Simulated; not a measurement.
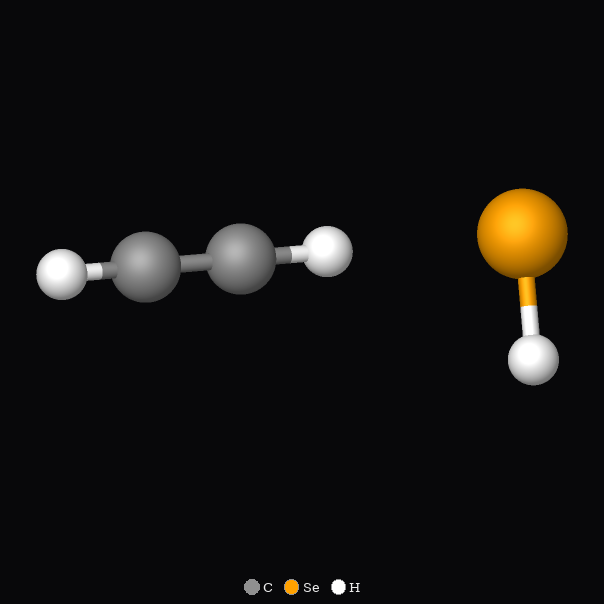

Source: calculation with the program.

Rendered structure (ball-and-stick style). Every bond is drawn as one stick, whatever its order.

State: charge −1, singlet.

Q: Count the atoms of each element.

A: C2H3Se(-), 6 atoms: 2 carbon, 3 hydrogen and 1 selenium. Judged by distances it falls into 2 fragments: C2H2, HSe.

Q: How many bonds of each kind are drawn?

A: 2 C–H, 1 C–C, 1 Se–H. Sticks follow a distance rule.

Cost: the run behind this (6 atoms in its input) took 22 s (wall time) on 2 threads of AMD EPYC 9B14. The host was shared with other jobs. The program was a development build.
